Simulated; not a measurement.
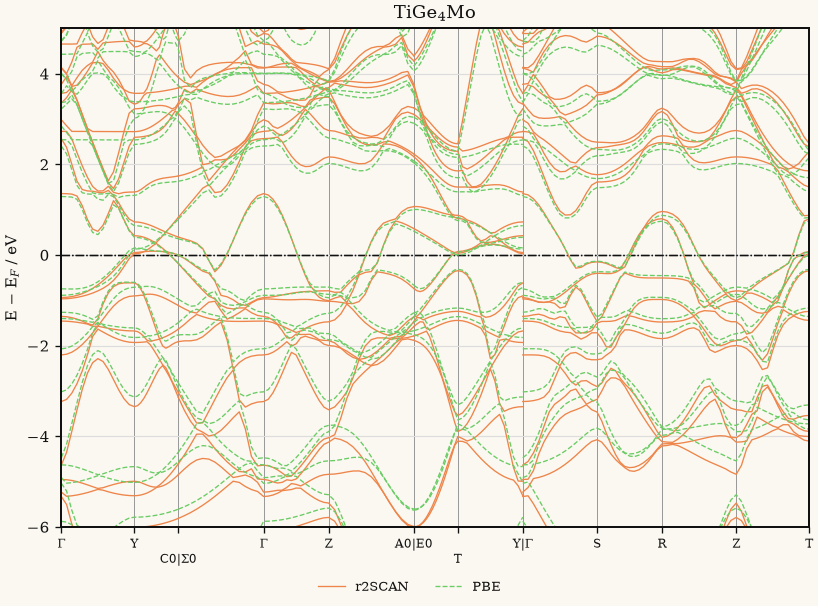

Band structures of TiGe$_{4}$Mo, space group Cmmm, 6 atoms in the cell, by two methods on the same cell. Each is counted from its own Fermi level.

Question: How do the methods compare?

Answer: Both give a metal. The 6 bands that come within 1 eV of the Fermi level differ by 0.08 eV on average and by 0.19 eV at most (at Y).

Settings. r2SCAN: DFT r2SCAN, scalar-relativistic, plane waves, PAW, no spin polarisation, 10×10×8 k mesh, 500 eV cutoff. PBE: DFT PBE, scalar-relativistic, plane waves, PAW, no spin polarisation, 10×10×8 k mesh, 420 eV cutoff, Gaussian smearing of 0.1 eV.

The structure is an invented one, so it need not be a known or stable phase.

Wall times with 6 atoms in the input: PBE single point, 46 s; r2SCAN single point, 83 s. They ran on 4 threads of Arm Neoverse V2. Each time covers all that its run computed. The hosts were shared, and the program was a development build.
